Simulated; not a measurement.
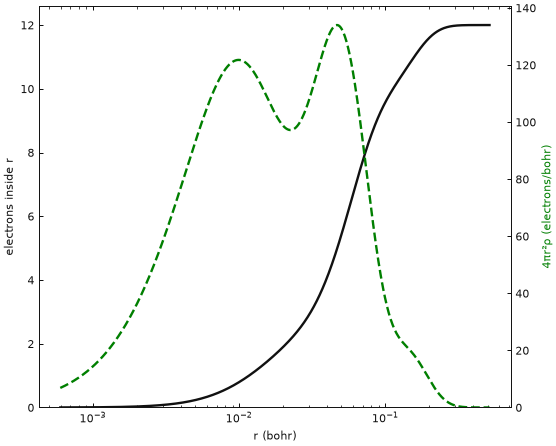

System: Po⁷²⁺ (Z = 84, 12 electrons), configuration [Ne] 3s2. Theory: Dirac Kohn-Sham, PBE, spin-unpolarised, spherical densities, point nucleus (computed with the in-house radial solver).

The plot shows the number of electrons inside radius r (solid) and the radial density 4πr²ρ (dashed).

Q: What does the plot show?

Answer: The count levels off at 12 electrons. Half of them lie within 0.0544 bohr, 90 % within 0.147 bohr and 99 % within 0.244 bohr. The radial density has a minimum at 0.0224 bohr, where the count stands at 2.1; this parts the shells that the density resolves.

Timing: the run behind this took 0.05 s of wall time on one thread of Arm Neoverse V2. The host was shared, so the time is rough.
